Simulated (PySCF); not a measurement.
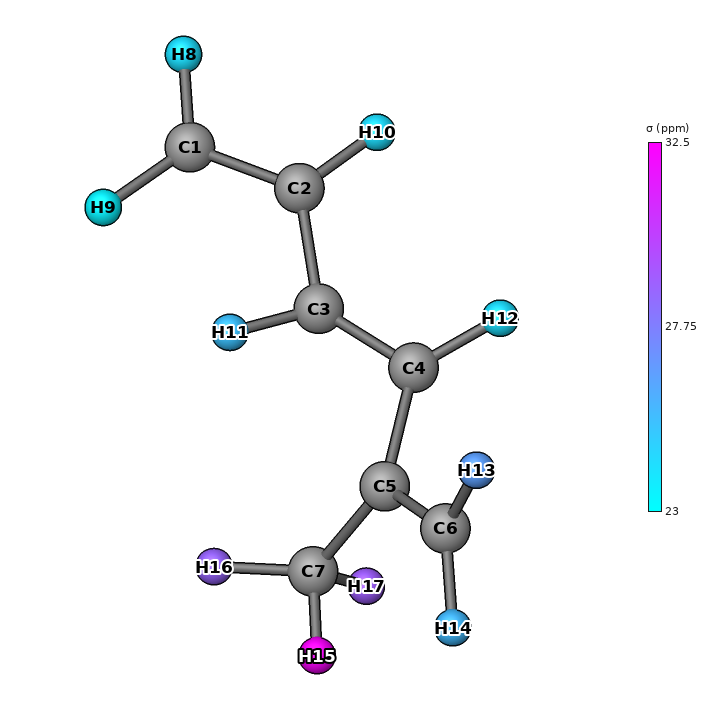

Atoms are coloured by their isotropic NMR shieldings (H only, the others grey). Geometry: a frame of a GFN2-xTB molecular-dynamics simulation, not a minimum. Level of theory: GIAO PBE0/pcSseg-1 NMR shielding, non-relativistic, gas phase (PySCF 2.14.0).

Give the isotropic NMR shieldings of the H atoms atom by atom.

```
atom  σ (ppm)
  H8    24.16
  H9    23.48
 H10    24.22
 H11    25.27
 H12    24.18
 H13    26.50
 H14    25.55
 H15    32.37
 H16    28.70
 H17    28.95
```

The PBE0/pcSseg-1 NMR shielding run behind this (17 atoms in its input) took 48 s of wall time on one thread (processor not recorded).
